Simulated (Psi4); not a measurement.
SnHClF: polarizability calculation

SnHClF, multiplicity 2, SMILES [F][SnH][Cl], computed with HF/def2-QZVP, UHF, core potentials def2 (Psi4 1.11).

The geometry comes from this level: PBE0-D4/def2-TZVP.

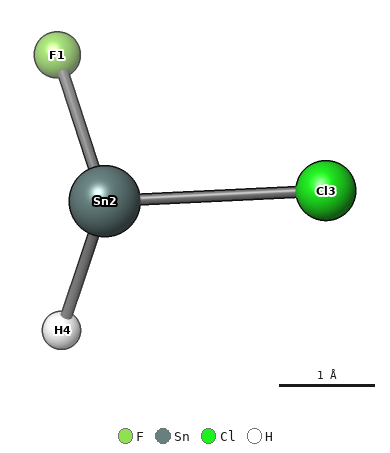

*The structure as given in the input (ball-and-stick view, seen at a tilt; atoms are numbered from 1 in the order of the input). Sticks mark near contacts.*

## The input (run.py)
```python
import psi4

psi4.set_memory(1600000000)
psi4.set_num_threads(1)
psi4.core.set_output_file('clfhsn.out', False)

m = psi4.geometry("""
0 2
F     -2.86255713     0.49321852     1.62629830
Sn    -0.47337639    -0.39438584    -0.96357135
Cl     2.60404260    -2.68794644     1.19714150
H      0.83677073     2.47535225    -1.89785195
units au
symmetry c1
""")

psi4.set_options({
    'basis': 'def2-QZVP',
    'reference': 'uhf',
    'puream': True,
    'scf_type': 'df',
    'maxiter': 150,
})

e_tot, wfn = psi4.properties("hf", properties=['dipole_polarizabilities'], return_wfn=True)
print('E =', round(e_tot, 9))
for k, v in sorted(psi4.core.scalar_variables().items()):
    print(f'{k:45s} {v:18.10f}')
```

Machine: 1 thread of AMD EPYC (Zen 3), 64 GiB of memory available, shared host.

Command:
```bash
python run.py
```

## Output
```
=> Loading Basis Set <=

    Name: DEF2-QZVP
    Role: ORBITAL
    Keyword: BASIS

    !!!  WARNING: ECP capability is in beta. Please check occupations closely.  !!!

         ---------------------------------------------------------
                                   SCF
                              UHF Reference
                        1 Threads,   1525 MiB Core
         ---------------------------------------------------------

  ==> Geometry <==

    Molecular point group: c1
    Full point group: C1

    Geometry (in Bohr), charge = 0, multiplicity = 2:

       Center              X                  Y                   Z               Mass
    ------------   -----------------  -----------------  -----------------  -----------------
         F           -2.752541781111     1.233263455960     1.881833454912    18.998403162730
         SN          -0.363361041111     0.345659095960    -0.708036195088   119.902201630000
         CL           2.714057948889    -1.947901504040     1.452676654912    34.968852682000
         H            0.946786078889     3.215397185960    -1.642316795088     1.007825032230

  Running in c1 symmetry.

  Rotational constants: A =      0.31255  B =      0.09644  C =      0.07524 [cm^-1]
  Rotational constants: A =   9369.99638  B =   2891.20271  C =   2255.52980 [MHz]
  Nuclear repulsion =  174.577244549676152

  Charge       = 0
  Multiplicity = 2
  Electrons    = 49
  Nalpha       = 25
  Nbeta        = 24

  ==> Algorithm <==

  SCF Algorithm Type is DF.
  DIIS enabled.
  MOM disabled.
  Fractional occupation disabled.
  Guess Type is SAD.
  Energy threshold   = 1.00e-06
  Density threshold  = 1.00e-06
  Integral threshold = 1.00e-12

  ==> Primary Basis <==

  Basis Set: DEF2-QZVP
    Blend: DEF2-QZVP
    Number of shells: 71
    Number of basis functions: 239
    Number of Cartesian functions: 297
    Spherical Harmonics?: true
    Max angular momentum: 4

  Core potential: DEF2-QZVP
    Number of shells: 4
    Number of ECP primitives: 18
    Number of ECP core electrons: 28
    Max angular momentum: 3

   => Loading Basis Set <=

    Name: (DEF2-QZVP AUX)
    Role: JKFIT
    Keyword: DF_BASIS_SCF

  ==> Integral Setup <==

  DFHelper Memory: AOs need 0.193 GiB; user supplied 1.118 GiB.
  SCF_SUBTYPE=INCORE selected. In-core MEM_DF algorithm will be used.
  Using in-core AOs.

  ==> MemDFJK: Density-Fitted J/K Matrices <==

    J tasked:                   Yes
    K tasked:                   Yes
    wK tasked:                   No
    Memory [MiB]:              1144
    Algorithm:                 Core
    Schwarz Cutoff:           1E-12
    Mask sparsity (%):       5.6126
    Fitting Condition:        1E-10

   => Auxiliary Basis Set <=

  Basis Set: (DEF2-QZVP AUX)
    Blend: DEF2-UNIVERSAL-JKFIT
    Number of shells: 115
    Number of basis functions: 441
    Number of Cartesian functions: 577
    Spherical Harmonics?: true
    Max angular momentum: 5

  Minimum eigenvalue in the overlap matrix is 4.0602706956E-04.
  Reciprocal condition number of the overlap matrix is 6.7414688804E-05.
    Using symmetric orthogonalization.

  ==> Pre-Iterations <==

  SCF Guess: Superposition of Atomic Densities via on-the-fly atomic UHF (no occupation information).

   -------------------------
    Irrep   Nso     Nmo
   -------------------------
     A        239     239
   -------------------------
    Total     239     239
   -------------------------

  ==> Iterations <==

                           Total Energy        Delta E     RMS |[F,P]|

   @DF-UHF iter SAD:  -771.00737188217170   -7.71007e+02   0.00000e+00
   @DF-UHF iter   1:  -772.88132867123284   -1.87396e+00   2.50144e-03 ADIIS/DIIS
   @DF-UHF iter   2:  -772.96381590992007   -8.24872e-02   1.68501e-03 ADIIS/DIIS
   @DF-UHF iter   3:  -773.00406229909470   -4.02464e-02   1.97199e-04 ADIIS/DIIS
   @DF-UHF iter   4:  -773.00533515046209   -1.27285e-03   8.10447e-05 DIIS
   @DF-UHF iter   5:  -773.00579930961180   -4.64159e-04   2.55930e-05 DIIS
   @DF-UHF iter   6:  -773.00586862141324   -6.93118e-05   1.03358e-05 DIIS
   @DF-UHF iter   7:  -773.00587826321168   -9.64180e-06   4.13786e-06 DIIS
   @DF-UHF iter   8:  -773.00588053560170   -2.27239e-06   1.98456e-06 DIIS
   @DF-UHF iter   9:  -773.00588118522501   -6.49623e-07   1.11890e-06 DIIS
   @DF-UHF iter  10:  -773.00588143309858   -2.47874e-07   5.65903e-07 DIIS
  Energy and wave function converged.

  ==> Post-Iterations <==

   @Spin Contamination Metric:   1.324491302E-02
   @S^2 Expected:                7.500000000E-01
   @S^2 Observed:                7.632449130E-01
   @S   Expected:                5.000000000E-01
   @S   Observed:                5.000000000E-01

    Orbital Energies [Eh]
    ---------------------

    Alpha Occupied:

       1A   -104.830344     2A    -26.246808     3A    -10.556029
       4A     -8.024485     5A     -8.021402     6A     -8.021259
       7A     -5.925196     8A     -4.117187     9A     -4.112489
      10A     -4.110553    11A     -1.540295    12A     -1.385808
      13A     -1.381623    14A     -1.378370    15A     -1.377186
      16A     -1.367464    17A     -1.080339    18A     -0.709694
      19A     -0.620701    20A     -0.614812    21A     -0.585471
      22A     -0.513955    23A     -0.476565    24A     -0.468179
      25A     -0.377193

    Alpha Virtual:

      26A      0.048518    27A      0.055550    28A      0.088803
      29A      0.107450    30A      0.141139    31A      0.156073
      32A      0.164197    33A      0.202784    34A      0.216424
      35A      0.238735    36A      0.261444    37A      0.276842
      38A      0.314551    39A      0.326800    40A      0.341911
      41A      0.362350    42A      0.446707    43A      0.463494
      44A      0.473443    45A      0.487496    46A      0.505662
      47A      0.514999    48A      0.532859    49A      0.549771
      50A      0.588416    51A      0.590466    52A      0.628863
      53A      0.641648    54A      0.659054    55A      0.669961
      56A      0.675256    57A      0.690362    58A      0.704688
      59A      0.718862    60A      0.754671    61A      0.778702
      62A      0.806926    63A      0.823598    64A      0.892808
      65A      0.907593    66A      0.931523    67A      0.971220
      68A      1.075434    69A      1.190567    70A      1.292382
      71A      1.318192    72A      1.318656    73A      1.330513
      74A      1.360770    75A      1.365829    76A      1.374618
      77A      1.379483    78A      1.395609    79A      1.419349
      80A      1.454585    81A      1.456012    82A      1.459125
      83A      1.494331    84A      1.498586    85A      1.526399
      86A      1.544704    87A      1.563558    88A      1.567639
      89A      1.584802    90A      1.588501    91A      1.641642
      92A      1.675930    93A      1.712118    94A      1.733981
      95A      1.776177    96A      1.789195    97A      1.807815
      98A      1.845644    99A      1.888358   100A      1.907893
     101A      1.946907   102A      1.953946   103A      1.972812
     104A      1.975281   105A      1.992520   106A      2.003477
     107A      2.056819   108A      2.071158   109A      2.113560
     110A      2.176040   111A      2.246072   112A      2.258302
     113A      2.333186   114A      2.341335   115A      2.403114
     116A      2.418035   117A      2.462513   118A      2.480934
     119A      2.540789   120A      2.595100   121A      2.649441
     122A      2.719968   123A      2.861232   124A      2.884512
     125A      2.912921   126A      2.933872   127A      3.068111
     128A      3.259256   129A      3.308846   130A      3.405683
     131A      3.419362   132A      3.482679   133A      3.485001
     134A      3.618621   135A      3.624676   136A      3.686352
     137A      3.753592   138A      3.780956   139A      3.871404
     140A      3.943243   141A      3.961615   142A      3.964694
     143A      3.965133   144A      3.976517   145A      4.015738
     146A      4.028687   147A      4.125531   148A      4.158921
     149A      4.322730   150A      4.332388   151A      4.335109
     152A      4.335902   153A      4.364659   154A      4.415824
     155A      4.429810   156A      4.510353   157A      4.583010
     158A      4.590444   159A      4.614232   160A      4.673968
     161A      4.719470   162A      4.743135   163A      4.804681
     164A      4.894590   165A      4.987980   166A      5.105591
     167A      5.365108   168A      5.540135   169A      5.585819
     170A      5.892710   171A      5.926433   172A      5.967172
     173A      6.080688   174A      6.091842   175A      6.124468
     176A      6.206064   177A      6.253177   178A      6.434873
     179A      6.484756   180A      6.509579   181A      6.921401
     182A      6.954368   183A      7.679606   184A      8.003873
     185A      8.025269   186A      8.257401   187A      8.292469
     188A      8.485295   189A      8.697232   190A      8.713287
     191A      8.954293   192A      9.198230   193A      9.836527
     194A      9.902036   195A      9.932640   196A     10.000249
     197A     10.052042   198A     10.068798   199A     10.275695
     200A     11.309236   201A     11.318775   202A     11.398965
     203A     11.413047   204A     11.520404   205A     12.037070
     206A     12.037947   207A     12.038383   208A     12.044667
     209A     12.050924   210A     12.050974   211A     12.057470
     212A     12.067747   213A     12.076395   214A     12.926459
     215A     15.327409   216A     15.332583   217A     15.365583
     218A     15.375111   219A     15.486499   220A     15.510198
     221A     15.539432   222A     15.887388   223A     16.624274
     224A     16.645509   225A     16.876529   226A     16.894483
     227A     17.159920   228A     29.693417   229A     35.226904
     230A     35.292229   231A     35.342677   232A     43.290194
     233A     43.291578   234A     43.344641   235A     55.460337
     236A     73.041512   237A    100.119168   238A    288.653530
     239A    530.271438

    Beta Occupied:

       1A   -104.829073     2A    -26.243884     3A    -10.554742
       4A     -8.021243     5A     -8.020625     6A     -8.018932
       7A     -5.919808     8A     -4.112340     9A     -4.110943
      10A     -4.107266    11A     -1.532373    12A     -1.382331
      13A     -1.375281    14A     -1.374793    15A     -1.373705
      16A     -1.363125    17A     -1.070251    18A     -0.678878
      19A     -0.612573    20A     -0.603752    21A     -0.557561
      22A     -0.480895    23A     -0.467924    24A     -0.459448

    Beta Virtual:

      25A     -0.029528    26A      0.060984    27A      0.065497
      28A      0.101201    29A      0.119922    30A      0.160185
      31A      0.172410    32A      0.178753    33A      0.215051
      34A      0.231029    35A      0.248945    36A      0.266797
      37A      0.285599    38A      0.321454    39A      0.329069
      40A      0.350623    41A      0.372999    42A      0.459203
      43A      0.467212    44A      0.482046    45A      0.498630
      46A      0.513496    47A      0.532364    48A      0.544151
      49A      0.559614    50A      0.591339    51A      0.598087
      52A      0.638691    53A      0.658063    54A      0.669802
      55A      0.681597    56A      0.686949    57A      0.704508
      58A      0.729921    59A      0.735644    60A      0.760162
      61A      0.789586    62A      0.817053    63A      0.838101
      64A      0.904192    65A      0.914948    66A      0.941003
      67A      0.983078    68A      1.082810    69A      1.203986
      70A      1.296292    71A      1.321879    72A      1.326016
      73A      1.336018    74A      1.364691    75A      1.369099
      76A      1.382625    77A      1.387704    78A      1.404801
      79A      1.426033    80A      1.459013    81A      1.461593
      82A      1.464284    83A      1.497948    84A      1.508229
      85A      1.532638    86A      1.550177    87A      1.569425
      88A      1.574236    89A      1.588663    90A      1.591286
      91A      1.647838    92A      1.682553    93A      1.721900
      94A      1.743996    95A      1.783217    96A      1.801269
      97A      1.816594    98A      1.853689    99A      1.894551
     100A      1.916412   101A      1.955966   102A      1.965458
     103A      1.979597   104A      1.981772   105A      2.004929
     106A      2.013019   107A      2.060763   108A      2.074231
     109A      2.120088   110A      2.186497   111A      2.249472
     112A      2.263265   113A      2.340534   114A      2.349312
     115A      2.409198   116A      2.425610   117A      2.469570
     118A      2.489673   119A      2.545228   120A      2.606037
     121A      2.660586   122A      2.729283   123A      2.867319
     124A      2.892066   125A      2.920761   126A      2.943220
     127A      3.072098   128A      3.262463   129A      3.312774
     130A      3.410588   131A      3.421484   132A      3.485161
     133A      3.489321   134A      3.620247   135A      3.625598
     136A      3.689576   137A      3.755830   138A      3.782107
     139A      3.875003   140A      3.945111   141A      3.962734
     142A      3.965228   143A      3.965298   144A      3.977433
     145A      4.017529   146A      4.030409   147A      4.127820
     148A      4.161131   149A      4.325700   150A      4.333457
     151A      4.336407   152A      4.337194   153A      4.366836
     154A      4.417719   155A      4.431986   156A      4.513616
     157A      4.583970   158A      4.591092   159A      4.616335
     160A      4.675242   161A      4.721080   162A      4.744918
     163A      4.807241   164A      4.897100   165A      4.989794
     166A      5.108895   167A      5.367581   168A      5.542864
     169A      5.588589   170A      5.897675   171A      5.930883
     172A      5.974853   173A      6.080995   174A      6.092806
     175A      6.128592   176A      6.207003   177A      6.254344
     178A      6.436439   179A      6.486249   180A      6.511790
     181A      6.925595   182A      6.955561   183A      7.683818
     184A      8.012815   185A      8.034422   186A      8.267167
     187A      8.301893   188A      8.493870   189A      8.705882
     190A      8.721817   191A      8.955948   192A      9.206313
     193A      9.839189   194A      9.905132   195A      9.935657
     196A     10.001406   197A     10.053591   198A     10.070881
     199A     10.277742   200A     11.309702   201A     11.319405
     202A     11.400259   203A     11.413819   204A     11.521792
     205A     12.037863   206A     12.038416   207A     12.039573
     208A     12.045631   209A     12.051356   210A     12.051398
     211A     12.058548   212A     12.068568   213A     12.077433
     214A     12.930576   215A     15.328598   216A     15.333766
     217A     15.367594   218A     15.377025   219A     15.489203
     220A     15.512419   221A     15.542113   222A     15.889818
     223A     16.626013   224A     16.647321   225A     16.880018
     226A     16.896589   227A     17.162910   228A     29.694330
     229A     35.230688   230A     35.292940   231A     35.343013
     232A     43.291602   233A     43.292053   234A     43.346941
     235A     55.461605   236A     73.042239   237A    100.119832
     238A    288.653867   239A    530.271735

    Final Occupation by Irrep:
              A
    DOCC [    24 ]
    SOCC [     1 ]
    NA   [    25 ]
    NB   [    24 ]

  @DF-UHF Final Energy:  -773.00588143309858

   => Energetics <=

    Nuclear Repulsion Energy =            174.5772445496761520
    One-Electron Energy =               -1500.0510628353108586
    Two-Electron Energy =                 552.4679368525361269
    Total Energy =                       -773.0058814330985797

  UHF NO Occupations:
  HONO-2 :   23  A 1.9990997
  HONO-1 :   24  A 1.9949239
  HONO-0 :   25  A 1.0000000
  LUNO+0 :   26  A 0.0050761
  LUNO+1 :   27  A 0.0009003
  LUNO+2 :   28  A 0.0002844
  LUNO+3 :   29  A 0.0001330

Computation Completed

Properties will be evaluated at   0.000000,   0.000000,   0.000000 [a0]

Properties computed using the HF density matrix

 Multipole Moments:

 ------------------------------------------------------------------------------------
     Multipole            Electronic (a.u.)      Nuclear  (a.u.)        Total (a.u.)
 ------------------------------------------------------------------------------------

 L = 1.  Multiply by 2.5417464519 to convert [e a0] to [Debye]
 Dipole X            :        -14.2927246           14.3189523            0.0262277
 Dipole Y            :         11.3271620          -11.1950572            0.1321049
 Dipole Z            :        -25.7386310           24.4128911           -1.3257399
 Magnitude           :                                                    1.3325636

 ------------------------------------------------------------------------------------

         ---------------------------------------------------------
                       CPSCF Linear Response Solver
         ---------------------------------------------------------

   ==> Requested Responses <==

    Dipole polarizabilities

   ==> Coupled-Perturbed UHF Solver <==

    Maxiter             =         100
    Convergence         =   1.000E-06
    Number of equations =           6
   -----------------------------------------------------
     Iter   Residual RMS      Max RMS  Remain  Time [s]
   -----------------------------------------------------
    Guess      2.207e+00    2.231e+00       3         2
        1      9.677e-01    9.919e-01       3         3
        2      3.545e-01    3.585e-01       3         5
        3      1.459e-01    1.536e-01       3         6
        4      7.442e-02    7.804e-02       3         8
        5      3.479e-02    3.888e-02       3         9
        6      1.549e-02    2.170e-02       3        11
        7      7.258e-03    1.164e-02       3        12
        8      3.137e-03    4.866e-03       3        14
        9      1.448e-03    2.017e-03       3        15
       10      6.174e-04    7.341e-04       3        17
       11      2.397e-04    2.652e-04       3        19
       12      9.261e-05    1.022e-04       3        20
       13      5.189e-05    5.653e-05       3        22
       14      2.170e-05    2.307e-05       3        23
       15      8.325e-06    8.833e-06       3        25
       16      3.296e-06    3.760e-06       3        27
       17      1.248e-06    1.360e-06       3        28
       18      5.136e-07    5.902e-07       0        30
   -----------------------------------------------------

    Solver has converged.

   ==> Response Properties <==

    => Dipole polarizabilities <=

              X          Y          Z
    ----- ---------- ---------- ----------
      X     51.65986   -5.30695    4.32681
      Y     -5.30695   51.84223   -7.33300
      Z      4.32681   -7.33300   45.80949

	total time  =         39 seconds =       0.65 minutes
```

## Summary

- outcome: converged
- total energy: −773.005881 hartree
- basis functions: 239
- ⟨S²⟩: 0.763
- dipole moment: 3.39 D
- wall time: 41 s
- peak memory: 0.45 GiB
